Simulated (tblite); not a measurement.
# Al2H2Cl4O2: geometry relaxation (part 1 of 2)

Al2H2Cl4O2, computed with GFN2-xTB geometry optimisation, gas phase (tblite 0.8.0).

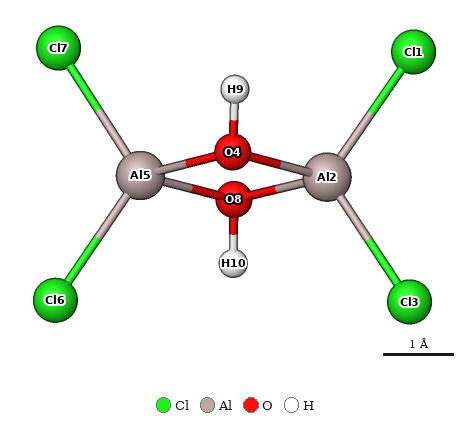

The structure as given in the input (ball-and-stick view, seen at a tilt; atoms are numbered from 1 in the order of the input). Sticks mark near contacts. Bond lengths as drawn: Al–Cl 2.19 to 2.23 Å, Al–O 1.88 to 1.90 Å and H–O 0.96 to 0.98 Å.

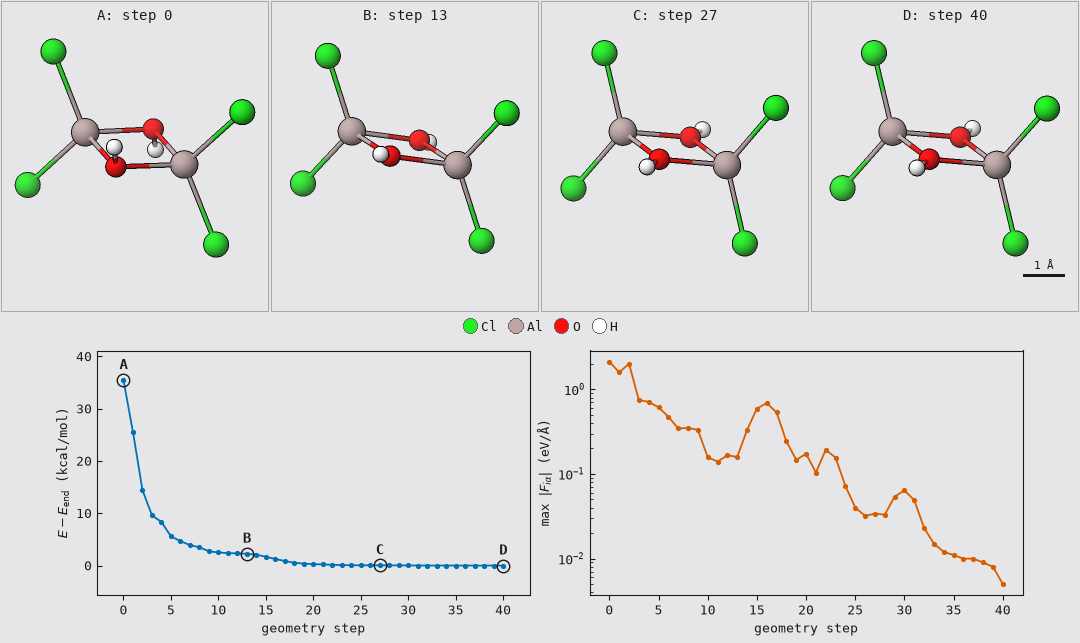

Frames of the relaxation (ball-and-stick view, seen at a tilt) above the curves, on which the letters mark them (steps are counted from 0).

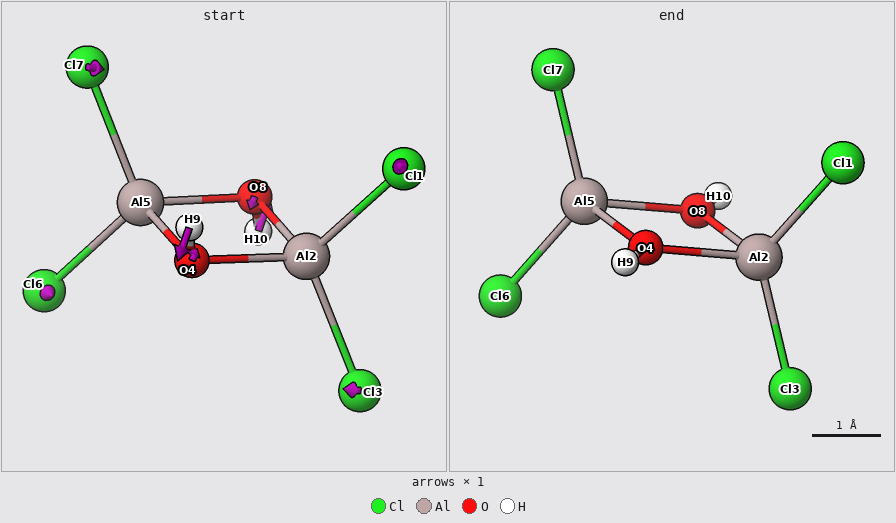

Before (left) and after (right) the relaxation, at one scale (ball-and-stick view, seen at a tilt). The pink arrows give the displacements, at true length. Over 40 geometry steps the energy falls by 35.4 kcal/mol. Largest force component: 2.1 eV/Å at the start, 0.005 eV/Å at the end. The atom that moves furthest after the best rigid fit is H10 (0.55 Å). Largest moves by element: H 0.55 Å, Cl 0.34 Å, O 0.22 Å, Al 0.07 Å. Among the contacts that change: Cl1–Al2 2.228 → 2.029 Å, Al5–Cl7 2.217 → 2.029 Å, Al5–Cl6 2.214 → 2.029 Å, Al2–Cl3 2.195 → 2.029 Å. Among the angles that change: Al2–O4–H9 113.4° → 130.7°, Al2–O8–H10 114.0° → 130.7°, Al5–O4–H9 116.0° → 130.7°. (Atoms are counted from 1 in the order of the input.)

The input and output of the run follow.

### Input file
```
{"job": {"kind": "relax", "xc": "GFN2-xTB", "basis": "xTB"}, "charge": 0, "multiplicity": 1}
Cl    -1.074036    -2.408994    -1.565686
Al     0.099237    -1.138721    -0.161090
Cl     2.112842    -1.908071     0.250656
O      0.090580     0.684618    -0.650821
Al    -0.862817     1.103928     0.926519
Cl     0.321199     2.362892     2.310221
Cl    -2.890678     1.877043     0.472512
O     -0.877271    -0.714936     1.414688
H     -0.368579     0.855434    -1.478980
H     -0.394541    -0.900928     2.244338
```

The first line tells a small driver script what to run in tblite; the rest is the geometry in Å.

Run as:
```bash
OMP_NUM_THREADS=1 python <driver script> task.json out
```

### What the program printed
```
step      E/eV     max force
  0    -813.72553    2.488
  1    -814.15687    1.811
  2    -814.63844    2.380
  3    -814.84575    1.030
  4    -814.90166    0.868
  5    -815.02054    0.773
  6    -815.06043    0.552
  7    -815.09323    0.464
  8    -815.11159    0.449
  9    -815.14415    0.398
 10    -815.15413    0.201
 11    -815.15940    0.145
 12    -815.16191    0.185
 13    -815.16476    0.184
 14    -815.17255    0.363
 15    -815.18982    0.638
 16    -815.20818    0.741
 17    -815.22493    0.573
 18    -815.23962    0.258
 19    -815.24672    0.159
 20    -815.25039    0.196
 21    -815.25318    0.119
 22    -815.25626    0.227
 23    -815.25840    0.185
 24    -815.26014    0.081
 25    -815.26055    0.041
 26    -815.26067    0.035
 27    -815.26082    0.036
 28    -815.26101    0.039
 29    -815.26130    0.063
 30    -815.26174    0.075
 31    -815.26223    0.059
 32    -815.26249    0.030
 33    -815.26256    0.017
 34    -815.26258    0.013
 35    -815.26260    0.012
 36    -815.26262    0.012
 37    -815.26264    0.011
 38    -815.26265    0.010
 39    -815.26266    0.008
 40    -815.26267    0.007
```

### Trajectory as extended XYZ (Å, eV, eV/Å), 41 frames, from step=0 to step=40
```
10
Properties=species:S:1:pos:R:3:forces:R:3 step=0 energy=-813.72553
Cl   -1.0740   -2.4090   -1.5657    1.0010   1.3270   1.3090
Al    0.0992   -1.1387   -0.1611    0.7450  -2.0820  -1.0190
Cl    2.1128   -1.9081    0.2507   -1.7720   0.7810  -0.2300
O     0.0906    0.6846   -0.6508   -0.9660  -0.7690   0.5490
Al   -0.8628    1.1039    0.9265   -0.9180   2.1240   0.9130
Cl    0.3212    2.3629    2.3102   -0.9970  -1.2890  -1.2530
Cl   -2.8907    1.8770    0.4725    1.8710  -0.8090   0.3110
O    -0.8773   -0.7149    1.4147    1.3500   0.5750  -0.0800
H    -0.3686    0.8554   -1.4790    0.3230   0.2630  -0.1420
H    -0.3945   -0.9009    2.2443   -0.6370  -0.1210  -0.3580
10
Properties=species:S:1:pos:R:3:forces:R:3 step=1 energy=-814.15687
Cl   -1.0597   -2.3900   -1.5470    0.8540   1.1350   1.1240
Al    0.1099   -1.1685   -0.1756    0.4650  -1.4600  -0.7210
Cl    2.0875   -1.8969    0.2474   -1.4660   0.6490  -0.1890
O     0.0768    0.6736   -0.6430   -1.0080  -0.7280   0.4310
Al   -0.8759    1.1343    0.9396   -0.6420   1.4830   0.6350
Cl    0.3070    2.3445    2.2923   -0.8480  -1.0900  -1.0640
Cl   -2.8640    1.8655    0.4770    1.5840  -0.6870   0.2690
O    -0.8580   -0.7067    1.4135    1.0360   0.6980  -0.5910
H    -0.3640    0.8592   -1.4810    0.3850   0.2170   0.0130
H    -0.4036   -0.9027    2.2392   -0.3590  -0.2170   0.0930
10
Properties=species:S:1:pos:R:3:forces:R:3 step=2 energy=-814.63844
Cl   -0.9932   -2.3017   -1.4595   -1.0030  -0.6920  -0.9160
Al    0.1477   -1.2851   -0.2332   -0.7170   2.0090   1.0570
Cl    1.9729   -1.8462    0.2326    1.2830  -0.2710   0.4090
O    -0.0001    0.6176   -0.6090   -0.8100  -0.3340  -0.1240
Al   -0.9272    1.2528    0.9904    0.9330  -1.9550  -0.8910
Cl    0.2409    2.2595    2.2094    0.8920   0.5980   0.8100
Cl   -2.7404    1.8119    0.4979   -1.3890   0.3070  -0.4280
O    -0.7763   -0.6542    1.3722    0.8570   0.2890   0.1830
H    -0.3350    0.8761   -1.4812    0.4550   0.0600   0.3780
H    -0.4333   -0.9185    2.2428   -0.5000  -0.0100  -0.4780
10
Properties=species:S:1:pos:R:3:forces:R:3 step=3 energy=-814.84575
Cl   -1.0222   -2.3348   -1.4942    0.0990   0.3110   0.2600
Al    0.1301   -1.2325   -0.2066   -0.1830   0.2110   0.0930
Cl    2.0190   -1.8641    0.2406   -0.2220   0.1930   0.0430
O     0.0170    0.6322   -0.6205   -0.7450  -0.5370   0.3560
Al   -0.9037    1.2000    0.9673    0.0930  -0.2100  -0.1360
Cl    0.2687    2.2908    2.2418   -0.1040  -0.2860  -0.2270
Cl   -2.7902    1.8311    0.4878    0.2980  -0.2160   0.0080
O    -0.7943   -0.6682    1.3869    0.7480   0.5360  -0.4630
H    -0.3402    0.8714   -1.4781    0.3120   0.2070  -0.0640
H    -0.4284   -0.9136    2.2374   -0.2970  -0.2080   0.1290
10
Properties=species:S:1:pos:R:3:forces:R:3 step=4 energy=-814.90166
Cl   -1.0181   -2.3258   -1.4864   -0.0390   0.1660   0.1070
Al    0.1295   -1.2350   -0.2079   -0.1950   0.3660   0.1930
Cl    2.0103   -1.8585    0.2409   -0.0510   0.1340   0.0740
O     0.0007    0.6208   -0.6138   -0.7110  -0.4160   0.1580
Al   -0.9047    1.2029    0.9679    0.1650  -0.3730  -0.2070
Cl    0.2644    2.2821    2.2345    0.0250  -0.1540  -0.0890
Cl   -2.7802    1.8250    0.4886    0.0850  -0.1430  -0.0380
O    -0.7769   -0.6574    1.3795    0.6990   0.4300  -0.2830
H    -0.3334    0.8753   -1.4783    0.3440   0.1770   0.0210
H    -0.4357   -0.9172    2.2375   -0.3200  -0.1870   0.0630
10
Properties=species:S:1:pos:R:3:forces:R:3 step=5 energy=-815.02054
Cl   -1.0113   -2.2979   -1.4643   -0.3770  -0.2120  -0.2650
Al    0.1214   -1.2269   -0.2028   -0.0500   0.4570   0.3180
Cl    1.9878   -1.8392    0.2450    0.3170   0.0000   0.1190
O    -0.0689    0.5769   -0.5935   -0.4540   0.1280  -0.6120
Al   -0.9005    1.1953    0.9612    0.2260  -0.5020  -0.2610
Cl    0.2559    2.2552    2.2140    0.3320   0.1840   0.2390
Cl   -2.7540    1.8046    0.4882   -0.4320   0.0370  -0.1280
O    -0.7038   -0.6151    1.3547    0.4380  -0.1000   0.5950
H    -0.3020    0.8919   -1.4764    0.3740   0.0680   0.2400
H    -0.4687   -0.9325    2.2364   -0.3730  -0.0600  -0.2430
10
Properties=species:S:1:pos:R:3:forces:R:3 step=6 energy=-815.06043
Cl   -1.0153   -2.2940   -1.4628   -0.3010  -0.1620  -0.1800
Al    0.1171   -1.2157   -0.1959    0.0330   0.1670   0.1540
Cl    1.9876   -1.8344    0.2481    0.2490   0.0180   0.0860
O    -0.0940    0.5664   -0.5956   -0.2670   0.1500  -0.4530
Al   -0.8952    1.1836    0.9544    0.1060  -0.2180  -0.1280
Cl    0.2590    2.2512    2.2125    0.2680   0.1460   0.1670
Cl   -2.7541    1.8001    0.4861   -0.3380   0.0100  -0.0890
O    -0.6780   -0.6047    1.3556    0.2520  -0.1270   0.4750
H    -0.2884    0.8976   -1.4734    0.2750   0.1580  -0.0570
H    -0.4827   -0.9378    2.2334   -0.2790  -0.1430   0.0250
10
Properties=species:S:1:pos:R:3:forces:R:3 step=7 energy=-815.09323
Cl   -1.0247   -2.2926   -1.4636   -0.1380  -0.0320   0.0020
Al    0.1134   -1.2027   -0.1870    0.1090  -0.2320  -0.0970
Cl    1.9919   -1.8290    0.2527    0.1090   0.0610   0.0320
O    -0.1237    0.5580   -0.6037   -0.0840   0.1180  -0.2370
Al   -0.8882    1.1690    0.9457   -0.0740   0.2010   0.0750
Cl    0.2669    2.2496    2.2136    0.1260   0.0370   0.0080
Cl   -2.7600    1.7952    0.4826   -0.1190  -0.0570  -0.0140
O    -0.6480   -0.5959    1.3631    0.0730  -0.1040   0.2500
H    -0.2700    0.9082   -1.4756    0.1850   0.2490  -0.3450
H    -0.5015   -0.9475    2.2348   -0.1860  -0.2400   0.3270
10
Properties=species:S:1:pos:R:3:forces:R:3 step=8 energy=-815.11159
Cl   -1.0319   -2.2909   -1.4629   -0.0750   0.0080   0.0720
Al    0.1131   -1.1997   -0.1838    0.1090  -0.3350  -0.1830
Cl    1.9949   -1.8239    0.2559    0.0720   0.0690   0.0050
O    -0.1450    0.5536   -0.6121    0.0020   0.1170  -0.1960
Al   -0.8858    1.1645    0.9421   -0.1330   0.3290   0.1430
Cl    0.2730    2.2480    2.2131    0.0700   0.0040  -0.0550
Cl   -2.7638    1.7904    0.4804   -0.0390  -0.0790   0.0220
O    -0.6267   -0.5909    1.3706   -0.0020  -0.1290   0.2260
H    -0.2548    0.9191   -1.4824    0.1560   0.2350  -0.3500
H    -0.5169   -0.9579    2.2413   -0.1600  -0.2190   0.3150
10
Properties=species:S:1:pos:R:3:forces:R:3 step=9 energy=-815.14415
Cl   -1.0492   -2.2883   -1.4601    0.0170   0.0490   0.1710
Al    0.1156   -1.2023   -0.1819    0.0310  -0.2890  -0.2150
Cl    2.0039   -1.8121    0.2626    0.0260   0.0770  -0.0450
O    -0.1873    0.5498   -0.6377    0.1470   0.0600  -0.0420
Al   -0.8842    1.1641    0.9386   -0.1440   0.3320   0.1670
Cl    0.2878    2.2457    2.2114   -0.0140  -0.0320  -0.1500
Cl   -2.7740    1.7790    0.4767    0.0700  -0.1060   0.0850
O    -0.5850   -0.5865    1.3950   -0.1290  -0.1040   0.0570
H    -0.2194    0.9466   -1.5033    0.0960   0.1360  -0.2070
H    -0.5523   -0.9839    2.2611   -0.0990  -0.1220   0.1790
10
Properties=species:S:1:pos:R:3:forces:R:3 step=10 energy=-815.15413
Cl   -1.0550   -2.2884   -1.4578    0.0060   0.0270   0.1560
Al    0.1178   -1.2088   -0.1853   -0.0170  -0.1160  -0.1170
Cl    2.0085   -1.8081    0.2637    0.0200   0.0770  -0.0550
O    -0.1942    0.5527   -0.6490    0.1580  -0.0140   0.1120
Al   -0.8865    1.1704    0.9409   -0.0720   0.1570   0.0890
Cl    0.2929    2.2461    2.2096   -0.0080  -0.0180  -0.1450
Cl   -2.7777    1.7748    0.4770    0.0550  -0.0990   0.0890
O    -0.5783   -0.5896    1.4059   -0.1390  -0.0210  -0.1150
H    -0.2081    0.9565   -1.5129    0.0790   0.1030  -0.1540
H    -0.5634   -0.9932    2.2702   -0.0810  -0.0960   0.1390
10
Properties=species:S:1:pos:R:3:forces:R:3 step=11 energy=-815.15940
Cl   -1.0575   -2.2885   -1.4540   -0.0420  -0.0200   0.1010
Al    0.1190   -1.2145   -0.1893   -0.0190   0.0360  -0.0060
Cl    2.0110   -1.8051    0.2628    0.0250   0.0740  -0.0560
O    -0.1924    0.5548   -0.6522    0.1400   0.0340   0.0160
Al   -0.8892    1.1767    0.9440    0.0000  -0.0150   0.0080
Cl    0.2950    2.2464    2.2062    0.0290   0.0180  -0.1030
Cl   -2.7786    1.7714    0.4790   -0.0050  -0.0790   0.0750
O    -0.5800   -0.5925    1.4088   -0.1270  -0.0430  -0.0410
H    -0.2022    0.9622   -1.5196    0.0780   0.0090   0.0440
H    -0.5692   -0.9987    2.2766   -0.0780  -0.0140  -0.0390
10
Properties=species:S:1:pos:R:3:forces:R:3 step=12 energy=-815.16191
Cl   -1.0582   -2.2913   -1.4518   -0.0670  -0.0330   0.0710
Al    0.1198   -1.2180   -0.1926   -0.0160   0.1330   0.0710
Cl    2.0135   -1.8047    0.2601    0.0070   0.0810  -0.0510
O    -0.1784    0.5605   -0.6524    0.0710  -0.0500   0.1500
Al   -0.8915    1.1814    0.9472    0.0510  -0.1340  -0.0540
Cl    0.2956    2.2492    2.2039    0.0500   0.0260  -0.0780
Cl   -2.7799    1.7707    0.4820   -0.0310  -0.0720   0.0590
O    -0.5938   -0.5987    1.4088   -0.0650   0.0510  -0.1660
H    -0.2038    0.9614   -1.5208    0.0920   0.0450  -0.0120
H    -0.5673   -0.9982    2.2778   -0.0910  -0.0470   0.0100
10
Properties=species:S:1:pos:R:3:forces:R:3 step=13 energy=-815.16476
Cl   -1.0603   -2.2923   -1.4479   -0.0760  -0.0390   0.0590
Al    0.1197   -1.2178   -0.1934   -0.0030   0.1410   0.0870
Cl    2.0149   -1.8017    0.2580   -0.0010   0.0820  -0.0500
O    -0.1730    0.5615   -0.6507    0.0480   0.0200  -0.0010
Al   -0.8919    1.1819    0.9479    0.0620  -0.1590  -0.0690
Cl    0.2972    2.2501    2.2000    0.0620   0.0340  -0.0630
Cl   -2.7806    1.7675    0.4849   -0.0470  -0.0670   0.0510
O    -0.5988   -0.6002    1.4067   -0.0480  -0.0080  -0.0130
H    -0.2002    0.9637   -1.5225    0.1000  -0.0220   0.1360
H    -0.5710   -1.0004    2.2793   -0.0990   0.0170  -0.1360
10
Properties=species:S:1:pos:R:3:forces:R:3 step=14 energy=-815.17255
Cl   -1.0683   -2.2956   -1.4361   -0.0640  -0.0240   0.0620
Al    0.1192   -1.2143   -0.1935    0.0150   0.0990   0.0760
Cl    2.0190   -1.7913    0.2516   -0.0220   0.0860  -0.0480
O    -0.1592    0.5648   -0.6481   -0.0010   0.1100  -0.1950
Al   -0.8916    1.1795    0.9481    0.0600  -0.1520  -0.0750
Cl    0.3036    2.2534    2.1883    0.0660   0.0300  -0.0520
Cl   -2.7840    1.7571    0.4935   -0.0480  -0.0660   0.0400
O    -0.6114   -0.6044    1.4026   -0.0110  -0.0780   0.2000
H    -0.1869    0.9698   -1.5239    0.1130  -0.1060   0.3240
H    -0.5844   -1.0065    2.2799   -0.1090   0.1000  -0.3310
10
Properties=species:S:1:pos:R:3:forces:R:3 step=15 energy=-815.18982
Cl   -1.0917   -2.3030   -1.4013   -0.0230   0.0190   0.0780
Al    0.1179   -1.2033   -0.1923    0.0370  -0.0290   0.0210
Cl    2.0290   -1.7597    0.2341   -0.0510   0.0850  -0.0420
O    -0.1302    0.5727   -0.6453   -0.0790   0.2300  -0.4350
Al   -0.8893    1.1701    0.9466    0.0410  -0.0850  -0.0620
Cl    0.3227    2.2608    2.1543    0.0620   0.0140  -0.0400
Cl   -2.7933    1.7256    0.5171   -0.0380  -0.0640   0.0210
O    -0.6375   -0.6142    1.3959    0.0420  -0.1640   0.4830
H    -0.1442    0.9878   -1.5240    0.1170  -0.2210   0.5680
H    -0.6274   -1.0245    2.2774   -0.1080   0.2140  -0.5920
10
Properties=species:S:1:pos:R:3:forces:R:3 step=16 energy=-815.20818
Cl   -1.1224   -2.3100   -1.3535    0.0170   0.0530   0.0780
Al    0.1163   -1.1896   -0.1903    0.0420  -0.1690  -0.0420
Cl    2.0399   -1.7157    0.2113   -0.0490   0.0680  -0.0290
O    -0.1002    0.5820   -0.6447   -0.1320   0.2750  -0.5040
Al   -0.8854    1.1564    0.9432    0.0120   0.0220  -0.0310
Cl    0.3482    2.2686    2.1082    0.0530  -0.0010  -0.0260
Cl   -2.8044    1.6821    0.5478   -0.0300  -0.0530   0.0010
O    -0.6643   -0.6248    1.3906    0.0730  -0.1880   0.5900
H    -0.0838    1.0112   -1.5191    0.0910  -0.2730   0.6510
H    -0.6878   -1.0478    2.2688   -0.0760   0.2660  -0.6880
10
Properties=species:S:1:pos:R:3:forces:R:3 step=17 energy=-815.22493
Cl   -1.1469   -2.3131   -1.3113    0.0160   0.0450   0.0440
Al    0.1149   -1.1801   -0.1886    0.0320  -0.2330  -0.0710
Cl    2.0465   -1.6770    0.1923    0.0020   0.0390  -0.0120
O    -0.0822    0.5887   -0.6456   -0.1490   0.1980  -0.3520
Al   -0.8816    1.1447    0.9393   -0.0160   0.1120   0.0000
Cl    0.3694    2.2731    2.0683    0.0520   0.0020  -0.0040
Cl   -2.8121    1.6440    0.5730   -0.0420  -0.0350  -0.0150
O    -0.6806   -0.6314    1.3886    0.0890  -0.1230   0.4420
H    -0.0309    1.0288   -1.5083    0.0620  -0.2110   0.5010
H    -0.7405   -1.0654    2.2547   -0.0470   0.2050  -0.5330
```

Run time: the GFN2-xTB geometry optimisation behind this (10 atoms in its input) took 0.96 s of wall time on one thread of Arm Neoverse V2. The host was shared with other jobs.
